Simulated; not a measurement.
# Ta₂C: vibrational heat capacity

A single layer of Ta₂C with a hexagonal cell, 2.4 Å from its lowest to its highest nuclei, a = 3.058 Å in the plane. The phonons behind the curve were computed with PBEsol from force constants that density-functional perturbation theory gave on 6 × 6 × 1 wavevectors (a plane-wave cutoff of 420 eV and 18 × 18 × 1 k-points).

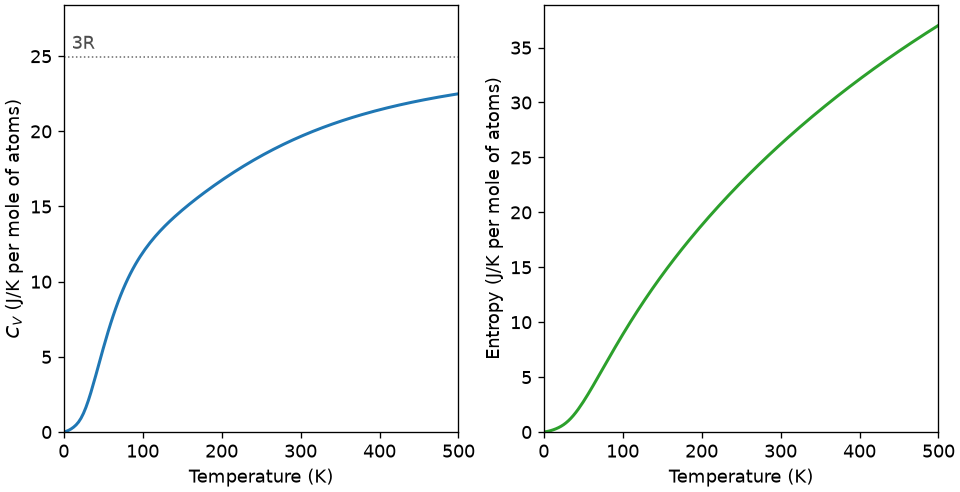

At 300 K the heat capacity is 19.7 J/K per mole of atoms, 79 % of the classical 3R = 24.9. It passes half of the classical value at 108 K. The highest phonon frequency is 721 cm⁻¹, which corresponds to 1037 K: far below that temperature the stiffest modes are hardly excited. The vibrational entropy at 300 K is 26.2 J/K per mole of atoms. The calculation is harmonic and at constant volume, so a measured heat capacity at constant pressure lies somewhat higher at high temperature.

The run (DFPT phonons, PBEsol, Ta2C, 3 atoms, k-mesh 18×18×1, cutoff 420 eV, q-mesh 6×6×1) took 25 min on 4 threads of Arm Neoverse V1, shared host.
